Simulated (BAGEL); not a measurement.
# C2H5FOSi (SMILES FC1CO[SiH2]1): HF/3-21G (density fitting with cc-pvqz-jkfit)

Aim: the vertical ionisation energy of C2H5FOSi at HF/3-21G (density fitting with cc-pvqz-jkfit), from 2 runs. 

The calculation is run with BAGEL 1.2.2.

## (1) The molecule

C2H5FOSi has 10 atoms, charge 0, and is taken as a singlet. SMILES: `FC1CO[SiH2]1`. Geometry: relaxed at PBE0-D4/def2-TZVP.

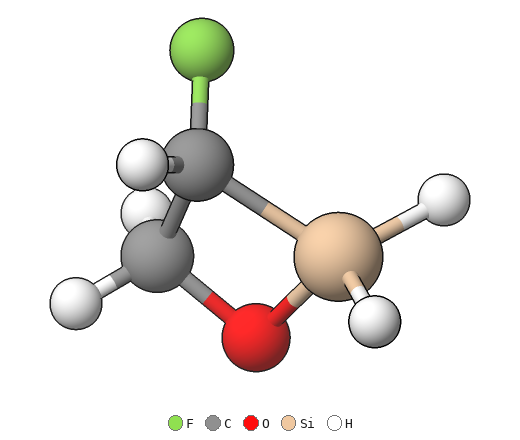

Viewed from a chosen angle; fluorine green, carbon grey, oxygen red, silicon light orange, hydrogen white.

## (2) A single-point energy at HF/3-21G (density fitting with cc-pvqz-jkfit)

Input file job.json:

```json
{ "bagel" : [

{
  "title" : "molecule",
  "basis" : "3-21g",
  "df_basis" : "cc-pvqz-jkfit",
  "angstrom" : "true",
  "geometry" : [
    { "atom" : "F", "xyz" : [   -1.820400,   -0.327800,   -0.810900 ] },
    { "atom" : "C", "xyz" : [   -0.876100,   -0.083100,    0.166900 ] },
    { "atom" : "C", "xyz" : [    0.290700,   -1.089800,    0.153300 ] },
    { "atom" : "O", "xyz" : [    1.429900,   -0.216400,   -0.011900 ] },
    { "atom" : "Si", "xyz" : [    0.510300,    1.162100,   -0.206800 ] },
    { "atom" : "H", "xyz" : [   -1.390500,   -0.023800,    1.127800 ] },
    { "atom" : "H", "xyz" : [    0.197300,   -1.773400,   -0.695500 ] },
    { "atom" : "H", "xyz" : [    0.400800,   -1.665100,    1.076000 ] },
    { "atom" : "H", "xyz" : [    0.820800,    2.228700,    0.780400 ] },
    { "atom" : "H", "xyz" : [    0.520200,    1.737300,   -1.576300 ] }
  ]
},
{ "title" : "hf", "charge" : 0 },
{ "title" : "print", "file" : "orbitals.molden", "orbitals" : "true" }

]}
```

Command:

```
$ BAGEL_NUM_THREADS=1 BAGEL job.json > job.out
```

Log:

```text
* using 1 threads per process

  ===============================================================
  ===============================================================

  *** Geometry ***

  { "atom" : "F", "xyz" : [     -3.440057,     -0.619452,     -1.532379 ] },
  { "atom" : "C", "xyz" : [     -1.655589,     -0.157036,      0.315395 ] },
  { "atom" : "C", "xyz" : [      0.549343,     -2.059424,      0.289695 ] },
  { "atom" : "O", "xyz" : [      2.702119,     -0.408937,     -0.022488 ] },
  { "atom" : "Si", "xyz" : [      0.964327,      2.196051,     -0.390795 ] },
  { "atom" : "H", "xyz" : [     -2.627664,     -0.044975,      2.131233 ] },
  { "atom" : "H", "xyz" : [      0.372843,     -3.351240,     -1.314305 ] },
  { "atom" : "H", "xyz" : [      0.757402,     -3.146583,      2.033345 ] },
  { "atom" : "H", "xyz" : [      1.551087,      4.211633,      1.474742 ] },
  { "atom" : "H", "xyz" : [      0.983036,      3.283021,     -2.978775 ] },

  Number of auxiliary basis functions:      827

  Since a DF basis is specified, we compute 2- and 3-index integrals:
    o Being stored without compression. Storage requirement is 0.023 GB

  Number of basis functions:       59
  Number of electrons      :       48

    * METHOD: MOLECULE                             0.78

  *** RHF ***

  === Nuclear Repulsion ===
   240.1177483176

      * DIIS with orbital gradients will be used.

  === RHF iteration (3-21g) ===
      0       -538.78180131          0.02243709           0.14
      1       -538.88924540          0.01415961           0.13
      2       -538.93572944          0.00161205           0.13
      3       -538.93692278          0.00047380           0.13
      4       -538.93700002          0.00013864           0.13
      5       -538.93701226          0.00004454           0.13
      6       -538.93701321          0.00001731           0.13
      7       -538.93701339          0.00000286           0.13
      8       -538.93701340          0.00000090           0.13
      9       -538.93701340          0.00000043           0.13
     10       -538.93701340          0.00000014           0.13
     11       -538.93701340          0.00000003           0.13
     12       -538.93701340          0.00000001           0.13
     13       -538.93701340          0.00000000           0.13
    * SCF iteration converged.

    * Permanent dipole moment:
           (    0.297090,    -0.325214,    -0.532499) a.u.

    * METHOD: HF                                   2.10

    * METHOD: PRINT                                0.01

  ===============================================================
```

Wall time 3.3 s (1 thread of Arm Neoverse V1, shared host); peak memory 0.13 GiB.

## (3) The doublet cation

Input file job.json:

```json
{ "bagel": [

{
  "title": "molecule",
  "basis": "3-21g",
  "df_basis": "cc-pvqz-jkfit",
  "angstrom": "true",
  "geometry": [
    { "atom": "F", "xyz": [      -1.820400,      -0.327800,      -0.810900 ] },
    { "atom": "C", "xyz": [      -0.876100,      -0.083100,       0.166900 ] },
    { "atom": "C", "xyz": [       0.290700,      -1.089800,       0.153300 ] },
    { "atom": "O", "xyz": [       1.429900,      -0.216400,      -0.011900 ] },
    { "atom": "Si", "xyz": [       0.510300,       1.162100,      -0.206800 ] },
    { "atom": "H", "xyz": [      -1.390500,      -0.023800,       1.127800 ] },
    { "atom": "H", "xyz": [       0.197300,      -1.773400,      -0.695500 ] },
    { "atom": "H", "xyz": [       0.400800,      -1.665100,       1.076000 ] },
    { "atom": "H", "xyz": [       0.820800,       2.228700,       0.780400 ] },
    { "atom": "H", "xyz": [       0.520200,       1.737300,      -1.576300 ] }
  ]
},

{ "title": "uhf", "charge": 1, "nopen": 1 },

{ "title": "print", "file": "orbitals.molden", "orbitals": "true" }

]}
```

Command:

```
$ BAGEL_NUM_THREADS=1 BAGEL job.json > job.out
```

Log:

```text
* using 1 threads per process

  ===============================================================
  ===============================================================

  *** Geometry ***

  { "atom" : "F", "xyz" : [     -3.440057,     -0.619452,     -1.532379 ] },
  { "atom" : "C", "xyz" : [     -1.655589,     -0.157036,      0.315395 ] },
  { "atom" : "C", "xyz" : [      0.549343,     -2.059424,      0.289695 ] },
  { "atom" : "O", "xyz" : [      2.702119,     -0.408937,     -0.022488 ] },
  { "atom" : "Si", "xyz" : [      0.964327,      2.196051,     -0.390795 ] },
  { "atom" : "H", "xyz" : [     -2.627664,     -0.044975,      2.131233 ] },
  { "atom" : "H", "xyz" : [      0.372843,     -3.351240,     -1.314305 ] },
  { "atom" : "H", "xyz" : [      0.757402,     -3.146583,      2.033345 ] },
  { "atom" : "H", "xyz" : [      1.551087,      4.211633,      1.474742 ] },
  { "atom" : "H", "xyz" : [      0.983036,      3.283021,     -2.978775 ] },

  Number of auxiliary basis functions:      827

  Since a DF basis is specified, we compute 2- and 3-index integrals:
    o Being stored without compression. Storage requirement is 0.023 GB

  Number of basis functions:       59
  Number of electrons      :       48

    * METHOD: MOLECULE                             0.78

  *** Open-shell HF ***

  === Nuclear Repulsion ===
   240.1177483176

      * DIIS with orbital gradients will be used.

  === UHF iteration (3-21g) ===
      0       -538.33708186          0.05000311           0.27
      1       -538.46586226          0.03782386           0.26
      2       -538.51088766          0.02695204           0.26
      3       -538.55313279          0.00138389           0.26
      4       -538.55382444          0.00068334           0.26
      5       -538.55405430          0.00041454           0.26
      6       -538.55424941          0.00029292           0.26
      7       -538.55435781          0.00018314           0.26
      8       -538.55443467          0.00011491           0.26
      9       -538.55447103          0.00007709           0.26
     10       -538.55448507          0.00005558           0.26
     11       -538.55449292          0.00004332           0.26
     12       -538.55449673          0.00002660           0.26
     13       -538.55449786          0.00001900           0.25
     14       -538.55449845          0.00001283           0.26
     15       -538.55449875          0.00000784           0.26
     16       -538.55449885          0.00000573           0.26
     17       -538.55449889          0.00000396           0.26
     18       -538.55449892          0.00000273           0.26
     19       -538.55449893          0.00000197           0.26
     20       -538.55449894          0.00000168           0.26
     21       -538.55449894          0.00000130           0.26
     22       -538.55449895          0.00000099           0.26
     23       -538.55449895          0.00000079           0.26
     24       -538.55449895          0.00000067           0.26
     25       -538.55449895          0.00000054           0.26
     26       -538.55449895          0.00000037           0.26
     27       -538.55449895          0.00000029           0.26
     28       -538.55449895          0.00000019           0.26
     29       -538.55449895          0.00000012           0.26
     30       -538.55449895          0.00000009           0.26
     31       -538.55449895          0.00000005           0.26
     32       -538.55449895          0.00000003           0.26
     33       -538.55449895          0.00000002           0.26
     34       -538.55449895          0.00000002           0.26
     35       -538.55449895          0.00000001           0.26
     36       -538.55449895          0.00000001           0.25
    * SCF iteration converged.

    * S^2 (UHF) is 0.7578

    * Permanent dipole moment:
           (    0.657735,    -0.582615,    -0.765870) a.u.

    * METHOD: UHF                                  9.90

    * METHOD: PRINT                                0.01

  ===============================================================
```

Wall time 11 s (1 thread of Arm Neoverse V1, shared host); peak memory 0.13 GiB.

## (4) Outcome

Level: HF/3-21G (density fitting with cc-pvqz-jkfit).

| quantity | value |
| --- | --- |
| singlet C2H5FOSi: total energy | -538.93701 Eh |
| singlet C2H5FOSi: dipole moment | 1.76 D |
| singlet C2H5FOSi: HOMO energy | -11.47 eV |
| singlet C2H5FOSi: LUMO energy | 3.34 eV |
| singlet C2H5FOSi: HOMO–LUMO gap | 14.81 eV |
| doublet cation: total energy | -538.55450 Eh |
| doublet cation: ⟨S²⟩ | 0.758 |
| vertical ionisation energy (to the doublet cation) | 10.409 eV |

Removing an electron at fixed nuclei costs 10.41 eV (1004 kJ/mol). −ε(HOMO) before ionisation, 11.47 eV, is 1.06 eV above this ionisation energy.
